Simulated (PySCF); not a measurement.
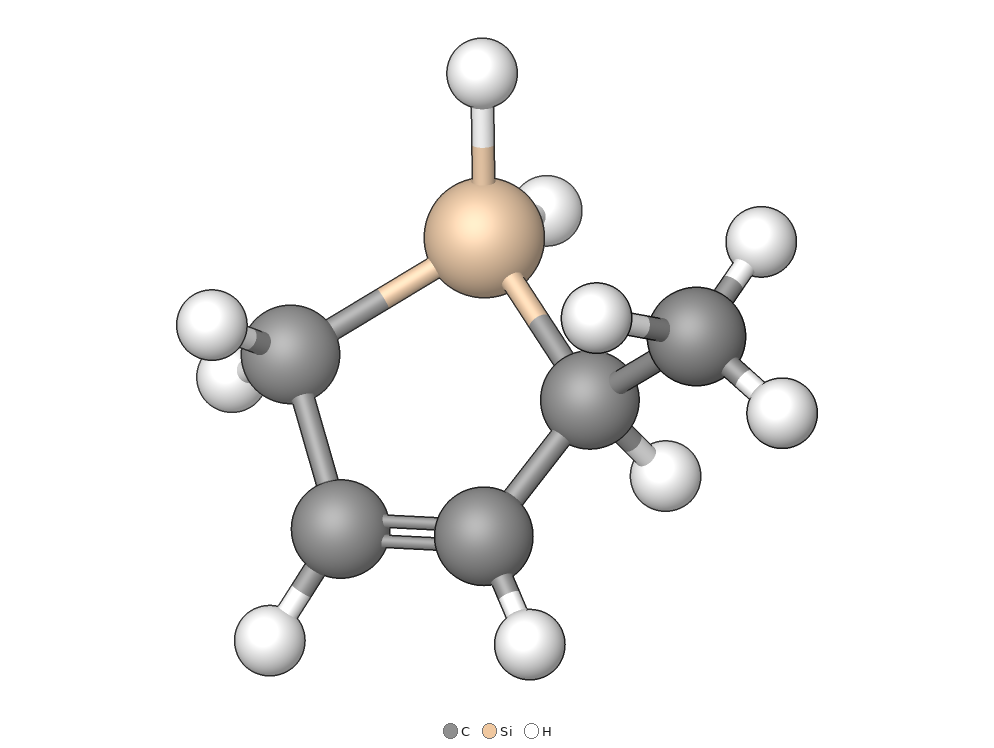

Geometry: a frame of a GFN2-xTB molecular-dynamics simulation, not a minimum. Level of theory: PBE0/pcSseg-1, gas phase (PySCF 2.14.0).

Computed properties:

The species is C5H10Si (`C[C@H]1C=CC[SiH2]1`).
- dipole moment: 0.64 D
- HOMO energy (Kohn–Sham orbital): −6.82 eV
- LUMO energy (Kohn–Sham orbital): 0.27 eV
- HOMO–LUMO gap: 7.09 eV

Time and hardware: the PBE0/pcSseg-1 NMR shielding run behind this (16 atoms in its input) took 68 s (wall time) on one thread (processor not recorded).
